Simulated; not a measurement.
**Molecular dynamics of AlN3H6 (part 1 of 5)**

- system: AlN3H6
- method: RKS PBE0/6-31G*

It belongs to a series of runs on one base structure; here: dynamics from the start. Figures and captions count atoms from 1; the log counts them from 0 in places.

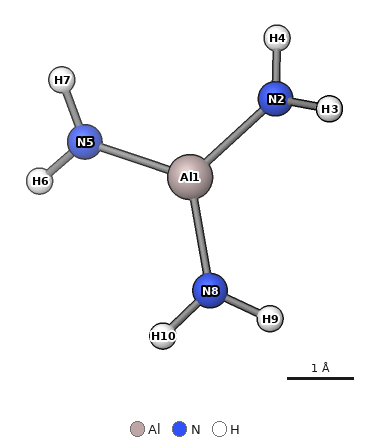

Fig. 1: The structure as given in the input (ball-and-stick view, seen at an oblique angle; atoms are numbered from 1 in the order of the input). Sticks mark near contacts.

## Input
```yaml
crystal:
  periodic: [false, false, false]
  atoms:
    - { symbol: Al, position_ang: [0.000106, 0.00016, -6.0e-06] }
    - { symbol: "N", position_ang: [-0.002904, 0.044027, 1.781325] }
    - { symbol: H, position_ang: [-0.80671, 0.26325, 2.351205] }
    - { symbol: H, position_ang: [0.798138, -0.149217, 2.364349] }
    - { symbol: "N", position_ang: [1.537684, 0.125945, -0.89164] }
    - { symbol: H, position_ang: [1.675588, -0.167515, -1.847557] }
    - { symbol: H, position_ang: [2.394625, 0.501738, -0.513035] }
    - { symbol: "N", position_ang: [-1.534407, -0.16966, -0.889656] }
    - { symbol: H, position_ang: [-2.393031, -0.525272, -0.495705] }
    - { symbol: H, position_ang: [-1.66909, 0.076544, -1.85928] }
basis:
  gaussian: { orbitals: "6-31G*" }
hamiltonian:
  xc: pbe0
md:
  timestep: 0.25
  n_steps: 150
  ensemble: nve
  temperature: 1000.0
  initial_velocities: maxwell_boltzmann
  seed: 438578
```

Machine: 1 thread of Arm Neoverse V2, 24 GiB of memory available, shared host.

Launched with:
```bash
dft run input.yaml --threads 1 --pin off --max-ram 2048MiB --backend cpu --events-out ev --progress --plain --runs-dir out
```

## The program's output
```
Engine: dft, aarch64-unknown-linux-gnu
Functional definition: PBE0
  parameter a = 0.25
  parameter kappa = 0.804
  parameter beta = 0.06672455060314922
  exchange = (1 - a)*pbe_x(kappa = kappa, mu = beta*pi^2/3) + a*exact_x
  correlation = pbe_c(beta = beta)
853 factors; integrals over basis functions are off by at most 4.1e-4 eV
mean field evaluation 1: about -11142.9104 eV, gradient 8.9e1 eV
mean field evaluation 2: about -11130.0164 eV, gradient 1.1e2 eV
mean field evaluation 4: about -11158.3142 eV, gradient 1.1e0 eV
mean field evaluation 8: about -11158.3325 eV, gradient 7.4e-3 eV
mean field -11158.33248150 eV, -410.0611553056 hartree, gradient 2.6e-5 eV, S^2 0.000000; 0 other end points of the search recorded, 0 dependent functions left out
the calculation of the forces begins
reference -11158.33251302 eV, -410.0611564640 hartree; 20, 20 occupied and 56, 56 virtual orbitals, 853 factors
md step     0: t =     0.00 fs  T =  1000.0 K  F+E_penalty+E_count = -11158.33248150 eV  E_kin = 1.034080 eV  conserved = -11157.29840151 eV  (22 SCF iters)
these checks for a lower state are left out or cut short: starts, cluster_reference, orbital_swaps, neighbouring_geometries, increment
853 factors; integrals over basis functions are off by at most 4.0e-4 eV
mean field evaluation 16: about -11158.3246 eV, gradient 1.1e-1 eV
mean field -11158.32462651 eV, -410.0608666400 hartree, gradient 6.0e-6 eV, S^2 0.000000; 0 other end points of the search recorded, 0 dependent functions left out
the calculation of the forces begins
reference -11158.32465801 eV, -410.0608677976 hartree; 20, 20 occupied and 56, 56 virtual orbitals, 853 factors
md step     1: t =     0.25 fs  T =   992.4 K  F+E_penalty+E_count = -11158.32462651 eV  E_kin = 1.026251 eV  conserved = -11157.29837568 eV  (27 SCF iters)
[... from here on the SCF iterations and repeated set-up lines of each step are left out, up to the last step ...]
md step     2: t =     0.50 fs  T =   970.4 K  F+E_penalty+E_count = -11158.30171990 eV  E_kin = 1.003480 eV  conserved = -11157.29823993 eV  (27 SCF iters)
md step     3: t =     0.75 fs  T =   936.1 K  F+E_penalty+E_count = -11158.26601866 eV  E_kin = 0.968014 eV  conserved = -11157.29800463 eV  (28 SCF iters)
md step     4: t =     1.00 fs  T =   893.2 K  F+E_penalty+E_count = -11158.22133046 eV  E_kin = 0.923635 eV  conserved = -11157.29769552 eV  (28 SCF iters)
md step     5: t =     1.25 fs  T =   846.4 K  F+E_penalty+E_count = -11158.17259776 eV  E_kin = 0.875244 eV  conserved = -11157.29735359 eV  (28 SCF iters)
md step     6: t =     1.50 fs  T =   800.9 K  F+E_penalty+E_count = -11158.12524849 eV  E_kin = 0.828218 eV  conserved = -11157.29703063 eV  (28 SCF iters)
md step     7: t =     1.75 fs  T =   761.7 K  F+E_penalty+E_count = -11158.08438739 eV  E_kin = 0.787608 eV  conserved = -11157.29677983 eV  (28 SCF iters)
md step     8: t =     2.00 fs  T =   732.4 K  F+E_penalty+E_count = -11158.05397948 eV  E_kin = 0.757337 eV  conserved = -11157.29664204 eV  (27 SCF iters)
md step     9: t =     2.25 fs  T =   715.2 K  F+E_penalty+E_count = -11158.03622436 eV  E_kin = 0.739590 eV  conserved = -11157.29663418 eV  (23 SCF iters)
md step    10: t =     2.50 fs  T =   710.3 K  F+E_penalty+E_count = -11158.03128929 eV  E_kin = 0.734544 eV  conserved = -11157.29674569 eV  (23 SCF iters)
md step    11: t =     2.75 fs  T =   716.1 K  F+E_penalty+E_count = -11158.03746135 eV  E_kin = 0.740518 eV  conserved = -11157.29694347 eV  (29 SCF iters)
md step    12: t =     3.00 fs  T =   729.6 K  F+E_penalty+E_count = -11158.05164514 eV  E_kin = 0.754462 eV  conserved = -11157.29718338 eV  (28 SCF iters)
md step    13: t =     3.25 fs  T =   747.1 K  F+E_penalty+E_count = -11158.07003334 eV  E_kin = 0.772610 eV  conserved = -11157.29742363 eV  (27 SCF iters)
md step    14: t =     3.50 fs  T =   765.0 K  F+E_penalty+E_count = -11158.08875442 eV  E_kin = 0.791121 eV  conserved = -11157.29763369 eV  (28 SCF iters)
md step    15: t =     3.75 fs  T =   780.0 K  F+E_penalty+E_count = -11158.10435886 eV  E_kin = 0.806561 eV  conserved = -11157.29779755 eV  (27 SCF iters)
md step    16: t =     4.00 fs  T =   789.3 K  F+E_penalty+E_count = -11158.11409300 eV  E_kin = 0.816182 eV  conserved = -11157.29791116 eV  (25 SCF iters)
md step    17: t =     4.25 fs  T =   791.1 K  F+E_penalty+E_count = -11158.11599061 eV  E_kin = 0.818013 eV  conserved = -11157.29797739 eV  (28 SCF iters)
md step    18: t =     4.50 fs  T =   784.1 K  F+E_penalty+E_count = -11158.10885396 eV  E_kin = 0.810853 eV  conserved = -11157.29800084 eV  (28 SCF iters)
md step    19: t =     4.75 fs  T =   768.0 K  F+E_penalty+E_count = -11158.09220005 eV  E_kin = 0.794216 eV  conserved = -11157.29798426 eV  (27 SCF iters)
md step    20: t =     5.00 fs  T =   743.0 K  F+E_penalty+E_count = -11158.06622556 eV  E_kin = 0.768298 eV  conserved = -11157.29792747 eV  (27 SCF iters)
md step    21: t =     5.25 fs  T =   709.8 K  F+E_penalty+E_count = -11158.03180885 eV  E_kin = 0.733981 eV  conserved = -11157.29782810 eV  (28 SCF iters)
md step    22: t =     5.50 fs  T =   670.0 K  F+E_penalty+E_count = -11157.99053545 eV  E_kin = 0.692851 eV  conserved = -11157.29768470 eV  (28 SCF iters)
md step    23: t =     5.75 fs  T =   625.9 K  F+E_penalty+E_count = -11157.94470516 eV  E_kin = 0.647205 eV  conserved = -11157.29750012 eV  (28 SCF iters)
md step    24: t =     6.00 fs  T =   580.2 K  F+E_penalty+E_count = -11157.89726829 eV  E_kin = 0.599983 eV  conserved = -11157.29728509 eV  (29 SCF iters)
md step    25: t =     6.25 fs  T =   536.3 K  F+E_penalty+E_count = -11157.85164251 eV  E_kin = 0.554583 eV  conserved = -11157.29705944 eV  (29 SCF iters)
md step    26: t =     6.50 fs  T =   497.6 K  F+E_penalty+E_count = -11157.81138944 eV  E_kin = 0.514538 eV  conserved = -11157.29685149 eV  (29 SCF iters)
md step    27: t =     6.75 fs  T =   467.2 K  F+E_penalty+E_count = -11157.77976985 eV  E_kin = 0.483076 eV  conserved = -11157.29669350 eV  (23 SCF iters)
md step    28: t =     7.00 fs  T =   447.4 K  F+E_penalty+E_count = -11157.75924585 eV  E_kin = 0.462631 eV  conserved = -11157.29661445 eV  (23 SCF iters)
md step    29: t =     7.25 fs  T =   439.4 K  F+E_penalty+E_count = -11157.75103569 eV  E_kin = 0.454403 eV  conserved = -11157.29663314 eV  (23 SCF iters)
md step    30: t =     7.50 fs  T =   443.0 K  F+E_penalty+E_count = -11157.75482941 eV  E_kin = 0.458077 eV  conserved = -11157.29675258 eV  (23 SCF iters)
md step    31: t =     7.75 fs  T =   456.2 K  F+E_penalty+E_count = -11157.76874554 eV  E_kin = 0.471787 eV  conserved = -11157.29695891 eV  (24 SCF iters)
md step    32: t =     8.00 fs  T =   476.1 K  F+E_penalty+E_count = -11157.78954764 eV  E_kin = 0.492323 eV  conserved = -11157.29722447 eV  (28 SCF iters)
md step    33: t =     8.25 fs  T =   498.6 K  F+E_penalty+E_count = -11157.81307562 eV  E_kin = 0.515562 eV  conserved = -11157.29751361 eV  (28 SCF iters)
md step    34: t =     8.50 fs  T =   519.3 K  F+E_penalty+E_count = -11157.83480305 eV  E_kin = 0.537014 eV  conserved = -11157.29778908 eV  (27 SCF iters)
md step    35: t =     8.75 fs  T =   534.2 K  F+E_penalty+E_count = -11157.85042202 eV  E_kin = 0.552404 eV  conserved = -11157.29801752 eV  (25 SCF iters)
md step    36: t =     9.00 fs  T =   539.8 K  F+E_penalty+E_count = -11157.85637336 eV  E_kin = 0.558201 eV  conserved = -11157.29817207 eV  (28 SCF iters)
md step    37: t =     9.25 fs  T =   533.8 K  F+E_penalty+E_count = -11157.85027453 eV  E_kin = 0.552041 eV  conserved = -11157.29823383 eV  (27 SCF iters)
md step    38: t =     9.50 fs  T =   515.5 K  F+E_penalty+E_count = -11157.83122012 eV  E_kin = 0.533027 eV  conserved = -11157.29819302 eV  (28 SCF iters)
md step    39: t =     9.75 fs  T =   485.3 K  F+E_penalty+E_count = -11157.79993765 eV  E_kin = 0.501888 eV  conserved = -11157.29804938 eV  (28 SCF iters)
md step    40: t =    10.00 fs  T =   445.8 K  F+E_penalty+E_count = -11157.75877807 eV  E_kin = 0.460963 eV  conserved = -11157.29781530 eV  (28 SCF iters)
md step    41: t =    10.25 fs  T =   400.3 K  F+E_penalty+E_count = -11157.71150613 eV  E_kin = 0.413989 eV  conserved = -11157.29751752 eV  (27 SCF iters)
md step    42: t =    10.50 fs  T =   353.6 K  F+E_penalty+E_count = -11157.66286773 eV  E_kin = 0.365671 eV  conserved = -11157.29719629 eV  (29 SCF iters)
md step    43: t =    10.75 fs  T =   310.5 K  F+E_penalty+E_count = -11157.61795083 eV  E_kin = 0.321050 eV  conserved = -11157.29690076 eV  (23 SCF iters)
md step    44: t =    11.00 fs  T =   275.4 K  F+E_penalty+E_count = -11157.58141989 eV  E_kin = 0.284741 eV  conserved = -11157.29667884 eV  (23 SCF iters)
md step    45: t =    11.25 fs  T =   251.6 K  F+E_penalty+E_count = -11157.55677482 eV  E_kin = 0.260210 eV  conserved = -11157.29656532 eV  (23 SCF iters)
md step    46: t =    11.50 fs  T =   241.0 K  F+E_penalty+E_count = -11157.54581249 eV  E_kin = 0.249240 eV  conserved = -11157.29657280 eV  (23 SCF iters)
md step    47: t =    11.75 fs  T =   243.4 K  F+E_penalty+E_count = -11157.54842900 eV  E_kin = 0.251740 eV  conserved = -11157.29668882 eV  (23 SCF iters)
md step    48: t =    12.00 fs  T =   257.2 K  F+E_penalty+E_count = -11157.56280126 eV  E_kin = 0.265919 eV  conserved = -11157.29688180 eV  (23 SCF iters)
md step    49: t =    12.25 fs  T =   279.2 K  F+E_penalty+E_count = -11157.58586503 eV  E_kin = 0.288753 eV  conserved = -11157.29711160 eV  (23 SCF iters)
md step    50: t =    12.50 fs  T =   306.2 K  F+E_penalty+E_count = -11157.61392957 eV  E_kin = 0.316588 eV  conserved = -11157.29734118 eV  (23 SCF iters)
md step    51: t =    12.75 fs  T =   334.3 K  F+E_penalty+E_count = -11157.64325848 eV  E_kin = 0.345715 eV  conserved = -11157.29754361 eV  (29 SCF iters)
md step    52: t =    13.00 fs  T =   360.5 K  F+E_penalty+E_count = -11157.67050352 eV  E_kin = 0.372799 eV  conserved = -11157.29770437 eV  (29 SCF iters)
md step    53: t =    13.25 fs  T =   382.1 K  F+E_penalty+E_count = -11157.69295470 eV  E_kin = 0.395136 eV  conserved = -11157.29781895 eV  (29 SCF iters)
md step    54: t =    13.50 fs  T =   397.2 K  F+E_penalty+E_count = -11157.70863807 eV  E_kin = 0.410750 eV  conserved = -11157.29788849 eV  (28 SCF iters)
md step    55: t =    13.75 fs  T =   404.6 K  F+E_penalty+E_count = -11157.71632433 eV  E_kin = 0.418409 eV  conserved = -11157.29791510 eV  (25 SCF iters)
md step    56: t =    14.00 fs  T =   403.8 K  F+E_penalty+E_count = -11157.71551167 eV  E_kin = 0.417613 eV  conserved = -11157.29789912 eV  (28 SCF iters)
md step    57: t =    14.25 fs  T =   395.1 K  F+E_penalty+E_count = -11157.70642273 eV  E_kin = 0.408584 eV  conserved = -11157.29783919 eV  (27 SCF iters)
md step    58: t =    14.50 fs  T =   379.4 K  F+E_penalty+E_count = -11157.69002094 eV  E_kin = 0.392287 eV  conserved = -11157.29773352 eV  (29 SCF iters)
md step    59: t =    14.75 fs  T =   358.2 K  F+E_penalty+E_count = -11157.66802486 eV  E_kin = 0.370442 eV  conserved = -11157.29758305 eV  (29 SCF iters)
md step    60: t =    15.00 fs  T =   334.1 K  F+E_penalty+E_count = -11157.64287658 eV  E_kin = 0.345482 eV  conserved = -11157.29739436 eV  (29 SCF iters)
md step    61: t =    15.25 fs  T =   309.9 K  F+E_penalty+E_count = -11157.61761833 eV  E_kin = 0.320436 eV  conserved = -11157.29718231 eV  (28 SCF iters)
md step    62: t =    15.50 fs  T =   288.8 K  F+E_penalty+E_count = -11157.59564431 eV  E_kin = 0.298674 eV  conserved = -11157.29697001 eV  (24 SCF iters)
md step    63: t =    15.75 fs  T =   274.2 K  F+E_penalty+E_count = -11157.58032966 eV  E_kin = 0.283543 eV  conserved = -11157.29678640 eV  (24 SCF iters)
md step    64: t =    16.00 fs  T =   268.8 K  F+E_penalty+E_count = -11157.57457901 eV  E_kin = 0.277919 eV  conserved = -11157.29666027 eV  (23 SCF iters)
md step    65: t =    16.25 fs  T =   274.4 K  F+E_penalty+E_count = -11157.58037828 eV  E_kin = 0.283764 eV  conserved = -11157.29661435 eV  (23 SCF iters)
md step    66: t =    16.50 fs  T =   291.8 K  F+E_penalty+E_count = -11157.59844578 eV  E_kin = 0.301786 eV  conserved = -11157.29665958 eV  (22 SCF iters)
md step    67: t =    16.75 fs  T =   320.4 K  F+E_penalty+E_count = -11157.62806605 eV  E_kin = 0.331274 eV  conserved = -11157.29679241 eV  (23 SCF iters)
md step    68: t =    17.00 fs  T =   358.0 K  F+E_penalty+E_count = -11157.66714583 eV  E_kin = 0.370149 eV  conserved = -11157.29699643 eV  (23 SCF iters)
md step    69: t =    17.25 fs  T =   401.5 K  F+E_penalty+E_count = -11157.71247436 eV  E_kin = 0.415229 eV  conserved = -11157.29724563 eV  (29 SCF iters)
md step    70: t =    17.50 fs  T =   447.4 K  F+E_penalty+E_count = -11157.76012958 eV  E_kin = 0.462619 eV  conserved = -11157.29751035 eV  (27 SCF iters)
md step    71: t =    17.75 fs  T =   491.4 K  F+E_penalty+E_count = -11157.80594722 eV  E_kin = 0.508185 eV  conserved = -11157.29776205 eV  (28 SCF iters)
md step    72: t =    18.00 fs  T =   529.9 K  F+E_penalty+E_count = -11157.84597899 eV  E_kin = 0.548003 eV  conserved = -11157.29797550 eV  (27 SCF iters)
md step    73: t =    18.25 fs  T =   559.7 K  F+E_penalty+E_count = -11157.87689406 eV  E_kin = 0.578763 eV  conserved = -11157.29813104 eV  (28 SCF iters)
md step    74: t =    18.50 fs  T =   578.4 K  F+E_penalty+E_count = -11157.89629968 eV  E_kin = 0.598086 eV  conserved = -11157.29821401 eV  (28 SCF iters)
md step    75: t =    18.75 fs  T =   584.8 K  F+E_penalty+E_count = -11157.90298001 eV  E_kin = 0.604766 eV  conserved = -11157.29821437 eV  (25 SCF iters)
md step    76: t =    19.00 fs  T =   579.2 K  F+E_penalty+E_count = -11157.89705189 eV  E_kin = 0.598924 eV  conserved = -11157.29812785 eV  (28 SCF iters)
md step    77: t =    19.25 fs  T =   562.9 K  F+E_penalty+E_count = -11157.88002250 eV  E_kin = 0.582065 eV  conserved = -11157.29795783 eV  (28 SCF iters)
md step    78: t =    19.50 fs  T =   538.6 K  F+E_penalty+E_count = -11157.85471819 eV  E_kin = 0.557000 eV  conserved = -11157.29771844 eV  (27 SCF iters)
md step    79: t =    19.75 fs  T =   510.2 K  F+E_penalty+E_count = -11157.82504412 eV  E_kin = 0.527608 eV  conserved = -11157.29743639 eV  (29 SCF iters)
md step    80: t =    20.00 fs  T =   482.0 K  F+E_penalty+E_count = -11157.79555158 eV  E_kin = 0.498402 eV  conserved = -11157.29714949 eV  (29 SCF iters)
md step    81: t =    20.25 fs  T =   458.3 K  F+E_penalty+E_count = -11157.77083683 eV  E_kin = 0.473935 eV  conserved = -11157.29690157 eV  (23 SCF iters)
md step    82: t =    20.50 fs  T =   443.0 K  F+E_penalty+E_count = -11157.75485724 eV  E_kin = 0.458124 eV  conserved = -11157.29673279 eV  (23 SCF iters)
md step    83: t =    20.75 fs  T =   438.7 K  F+E_penalty+E_count = -11157.75030938 eV  E_kin = 0.453640 eV  conserved = -11157.29666956 eV  (23 SCF iters)
md step    84: t =    21.00 fs  T =   446.3 K  F+E_penalty+E_count = -11157.75822222 eV  E_kin = 0.461505 eV  conserved = -11157.29671675 eV  (23 SCF iters)
md step    85: t =    21.25 fs  T =   465.2 K  F+E_penalty+E_count = -11157.77787321 eV  E_kin = 0.481015 eV  conserved = -11157.29685819 eV  (22 SCF iters)
md step    86: t =    21.50 fs  T =   493.2 K  F+E_penalty+E_count = -11157.80703153 eV  E_kin = 0.509969 eV  conserved = -11157.29706220 eV  (23 SCF iters)
md step    87: t =    21.75 fs  T =   527.2 K  F+E_penalty+E_count = -11157.84244001 eV  E_kin = 0.545148 eV  conserved = -11157.29729181 eV  (28 SCF iters)
md step    88: t =    22.00 fs  T =   563.7 K  F+E_penalty+E_count = -11157.88038625 eV  E_kin = 0.582872 eV  conserved = -11157.29751412 eV  (28 SCF iters)
md step    89: t =    22.25 fs  T =   599.1 K  F+E_penalty+E_count = -11157.91722221 eV  E_kin = 0.619516 eV  conserved = -11157.29770587 eV  (28 SCF iters)
md step    90: t =    22.50 fs  T =   630.4 K  F+E_penalty+E_count = -11157.94974431 eV  E_kin = 0.651890 eV  conserved = -11157.29785434 eV  (28 SCF iters)
md step    91: t =    22.75 fs  T =   655.1 K  F+E_penalty+E_count = -11157.97541508 eV  E_kin = 0.677460 eV  conserved = -11157.29795472 eV  (28 SCF iters)
md step    92: t =    23.00 fs  T =   671.6 K  F+E_penalty+E_count = -11157.99245889 eV  E_kin = 0.694452 eV  conserved = -11157.29800694 eV  (28 SCF iters)
md step    93: t =    23.25 fs  T =   678.7 K  F+E_penalty+E_count = -11157.99988327 eV  E_kin = 0.701871 eV  conserved = -11157.29801194 eV  (27 SCF iters)
md step    94: t =    23.50 fs  T =   676.5 K  F+E_penalty+E_count = -11157.99747491 eV  E_kin = 0.699505 eV  conserved = -11157.29797020 eV  (24 SCF iters)
md step    95: t =    23.75 fs  T =   665.2 K  F+E_penalty+E_count = -11157.98579352 eV  E_kin = 0.687911 eV  conserved = -11157.29788219 eV  (27 SCF iters)
md step    96: t =    24.00 fs  T =   646.4 K  F+E_penalty+E_count = -11157.96615953 eV  E_kin = 0.668410 eV  conserved = -11157.29774981 eV  (28 SCF iters)
md step    97: t =    24.25 fs  T =   621.8 K  F+E_penalty+E_count = -11157.94061217 eV  E_kin = 0.643033 eV  conserved = -11157.29757912 eV  (27 SCF iters)
md step    98: t =    24.50 fs  T =   594.2 K  F+E_penalty+E_count = -11157.91180294 eV  E_kin = 0.614421 eV  conserved = -11157.29738214 eV  (28 SCF iters)
md step    99: t =    24.75 fs  T =   566.3 K  F+E_penalty+E_count = -11157.88279815 eV  E_kin = 0.585621 eV  conserved = -11157.29717713 eV  (28 SCF iters)
md step   100: t =    25.00 fs  T =   541.3 K  F+E_penalty+E_count = -11157.85678553 eV  E_kin = 0.559798 eV  conserved = -11157.29698749 eV  (29 SCF iters)
md step   101: t =    25.25 fs  T =   522.1 K  F+E_penalty+E_count = -11157.83670875 eV  E_kin = 0.539871 eV  conserved = -11157.29683778 eV  (29 SCF iters)
md step   102: t =    25.50 fs  T =   510.7 K  F+E_penalty+E_count = -11157.82488542 eV  E_kin = 0.528136 eV  conserved = -11157.29674918 eV  (22 SCF iters)
```

Timing: the PBE0/6-31G* dynamics run behind this (10 atoms in its input) took 6.4 min of wall time on one thread of Arm Neoverse V2. The machine was shared with other jobs. The program was a development build.
